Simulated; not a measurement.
## Electronic structure of C$_{2}$H$_{9}$NSi$_{3}$ in real space

The calculation's input:

```
crystal:
  periodic: [false, false, false]
  atoms:
    - { symbol: C, position_ang: [-2.034, 1.016, 2.0239] }
    - { symbol: C, position_ang: [-1.5216, 0.478, 1.1243] }
    - { symbol: Si, position_ang: [-0.679, -0.4219, -0.2757] }
    - { symbol: Si, position_ang: [0.1594, -2.4804, 0.403] }
    - { symbol: Si, position_ang: [1.2881, 0.7073, -0.8593] }
    - { symbol: "N", position_ang: [1.0223, 2.3606, -1.2608] }
    - { symbol: H, position_ang: [-2.5602, 1.5761, 2.8034] }
    - { symbol: H, position_ang: [-1.5141, -0.4986, -1.4513] }
    - { symbol: H, position_ang: [-1.055, -3.3381, 0.8462] }
    - { symbol: H, position_ang: [0.8082, -3.1693, -0.6795] }
    - { symbol: H, position_ang: [1.0017, -2.3817, 1.5858] }
    - { symbol: H, position_ang: [1.9331, 0.0879, -2.0048] }
    - { symbol: H, position_ang: [2.1875, 0.755, 0.2763] }
    - { symbol: H, position_ang: [0.568, 2.8562, -0.4655] }
    - { symbol: H, position_ang: [0.3737, 2.4022, -2.0366] }
basis:
  gaussian: { orbitals: def2-SVP }
hamiltonian:
  xc: lda
relax:
  f_tol: 0.015
  max_steps: 40
output:
  orbitals: {}
```

Launched as:

```sh
dft run input.yaml --threads 2 --pin off --max-ram 3072MiB --backend cpu --events-out ev --progress --plain --runs-dir out
```

The fields are those of the run's last geometry, not of the input's.

Level of theory: RKS LDA/def2-SVP.

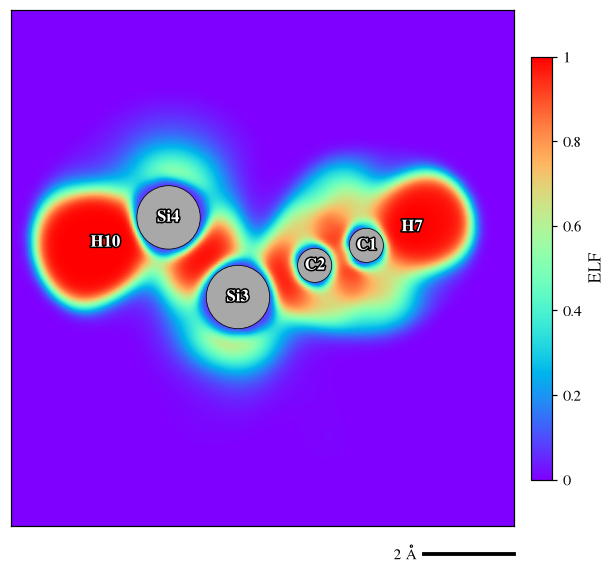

Figure 1. ELF on the plane of atoms C2, Si3 and Si4. Grey discs cover the atomic cores.

### Describe what can be read from this map.

The section cuts through C, Si and H sites.
C–C (1.23 Å): the ELF peaks at about 0.85 between the atoms: a short, multiple covalent bond.
C–Si (1.83 Å): the ELF peaks at about 0.95 between the atoms: localised, covalent bonding.
Si–Si (2.33 Å): the ELF peaks at about 1 between the atoms; localised, covalent bonding.
C–H (1.09 Å): the ELF climbs to about 1 towards the hydrogen, as it does in any bond to H: an ordinary covalent bond to hydrogen.
Si–H (1.51 Å): the ELF climbs to about 1 towards the hydrogen.

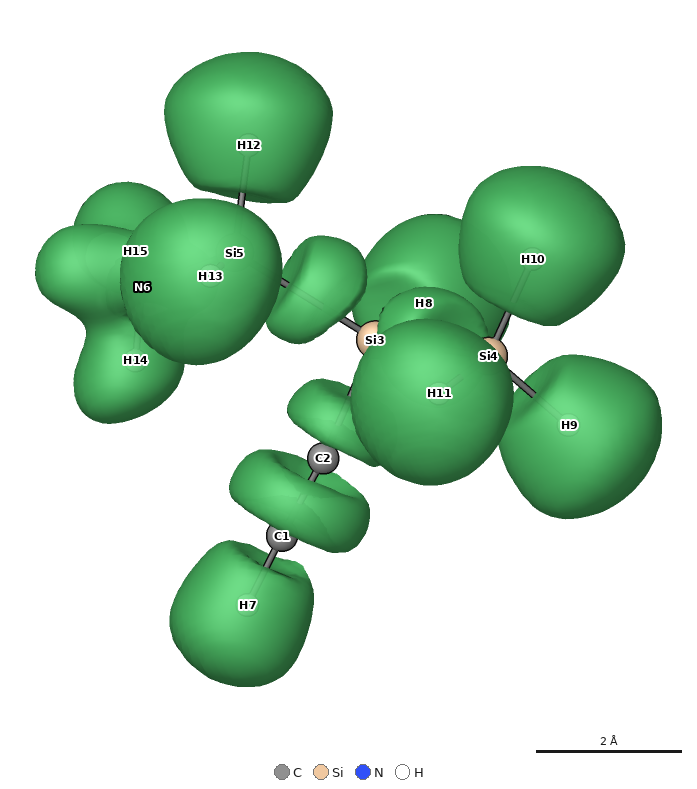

Figure 2. Isosurface of the ELF at 0.75 (green), seen at a tilt. Only the valence region is drawn (cores and ρ < 0.01 e/Å³ removed).

### Describe the localisation domains.

At this value the surface marks out one region between bonded C–C atoms (shared pairs), one region between bonded C–Si atoms (shared pairs), two regions between bonded Si–Si atoms (shared pairs), seven regions around hydrogen nuclei and one joined region spread over several atoms (H, N), in which their bonds and any lone pairs are merged. Along the contacts the grid gives the following. Si–N (1.73 Å): the ELF peaks at about 0.90 between the atoms (a shared but strongly polarised pair).

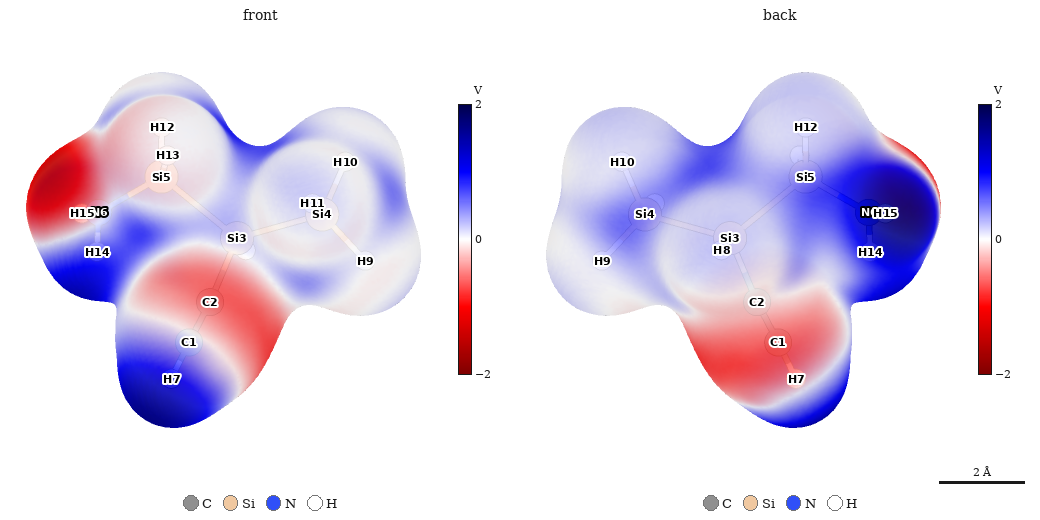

Figure 3. The electrostatic potential painted on the density surface at 0.002 e/bohr³, seen from the front and from behind; the colour scale runs from red (negative) to blue (positive).

### Describe the electrostatic potential map.

The most negative region (about −1.3 V) lies over N6, the most positive (about +1.7 V) over H7 and H15. N6 is a likely acceptor of a hydrogen bond.

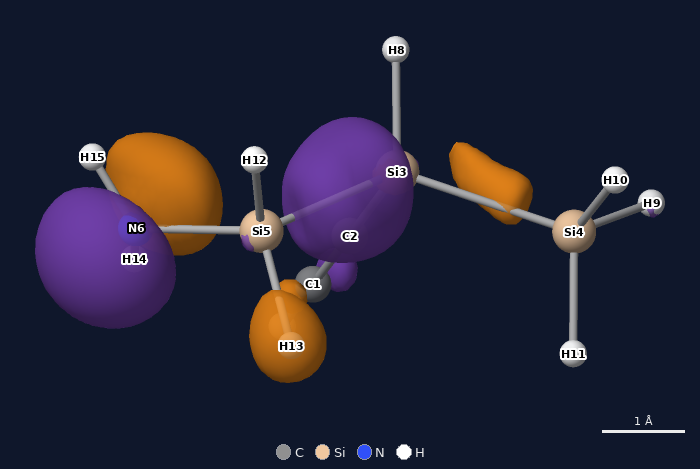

Figure 4. The HOMO at ±0.15 Å⁻³ᐟ² (orange and purple are the two phases), seen from one side.

### Where does this orbital lie, and at what energy?

It lies mainly on N6 (about 45 %), Si3 (about 15 %) and Si5 (about 15 %). Its energy is −5.63 eV.

Run time: the LDA/def2-SVP relaxation behind this (15 atoms in its input) took 57 s of wall time on 2 threads of Intel Xeon Platinum 8259CL (Skylake/Cascade Lake), with a peak memory of 0.21 GiB. The host was shared, and the program was a development build.
